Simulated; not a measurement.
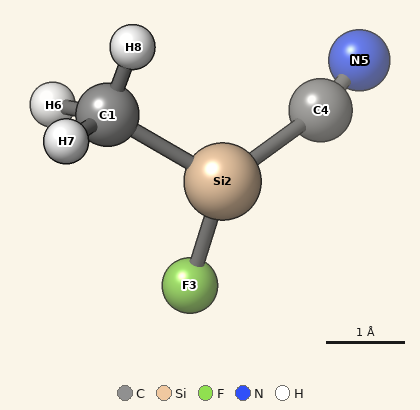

**Figure 1.** The input geometry (ball-and-stick view, seen at a tilt; atoms are numbered from 1 in the order of the input).

C2H3FNSi: single-point calculation

- system: C2H3FNSi, multiplicity 2, SMILES C[Si](F)C#N
- method: UHF/cc-pVTZ-DK

The geometry was changed on purpose from one at this level: PBE0-D4/def2-TZVP.

**Input file**
```yaml
crystal:
  periodic: [false, false, false]
  atoms:
    - {symbol: C, position_ang: [-0.667521, -0.701201, 0.718764]}
    - {symbol: Si, position_ang: [0.604429, 0.494588, 0.435841]}
    - {symbol: F, position_ang: [2.026277, -0.284239, 0.509590]}
    - {symbol: C, position_ang: [0.596684, 1.400372, -1.290864]}
    - {symbol: N, position_ang: [0.404333, 1.742131, -2.218186]}
    - {symbol: H, position_ang: [-0.549123, -1.651157, 0.056152]}
    - {symbol: H, position_ang: [-0.833165, -0.982857, 1.677311]}
    - {symbol: H, position_ang: [-1.536748, -0.180954, 0.571798]}
basis:
  gaussian: {orbitals: cc-pVTZ-DK, final_grid: {core_spheres: 5, valence_spheres: 4, degree: 11}}
magnetization: {spin_polarized: true, initial_magnetization: 1}
hamiltonian: {xc: {name: HF}, dispersion: d2}
accuracy: high
scf: {lower_state_search: full}
output: {forces: true}
```

Run on 4 threads of Intel Xeon @ 2.80GHz, 23 GiB of memory available, shared host.

Launch command:
```bash
dft run in.yaml --threads 4 --pin off --events-out ev --progress --plain --max-ram 10444MiB
```

**Output**
```
Error: YAML parse error: error: line 15 column 43: hamiltonian.dispersion: `d2` is not `none`, `rvv10`, `d3bj`, `d3bjatm`, `d4` or a map `{method: …, s8: …, a1: …, a2_bohr: …}` (numbers without units, a2 in bohr) or `{method: …, functional: …}`
  --> <input>:15:43
   |
13 |   gaussian: {orbitals: cc-pVTZ-DK, final_grid: {core_spheres: 5, valence_spheres: 4, degree: 11}}
14 | magnetization: {spin_polarized: true, initial_magnetization: 1}
15 | hamiltonian: {xc: {name: HF}, dispersion: d2}
   |                                           ^ hamiltonian.dispersion: `d2` is not `none`, `rvv10`, `d3bj`, `d3bjatm`, `d4` or a map `{method: …, s8: …, a1: …, a2_bohr: …}` (numbers without units, a2 in bohr) or `{method: …, functional: …}`
16 | accuracy: high
17 | scf: {lower_state_search: full}
   |
```

**Outcome**

- outcome: refused by the program

**Diagnosis**

This input holds a deliberate fault: damping. The program refused the input: “YAML parse error: error: line 15 column 43: hamiltonian.dispersion: `d2` is not `none`, `rvv10`, `d3bj`, `d3bjatm`, `d4` or a map `{method: …, s8: …, a1: …, a2_bohr: …}` (numbers without units, a2 in bohr) or `{method: …, functional: …}` --> <input>:15:43 | 13 | gaussian: {orbitals: cc-pVTZ-DK, final_grid: …”

Time and hardware: the run behind this (8 atoms in its input) lasted 0.05 s of wall time on 4 threads of Intel Xeon at 2.8 GHz. The machine was shared, and the program was a development build.
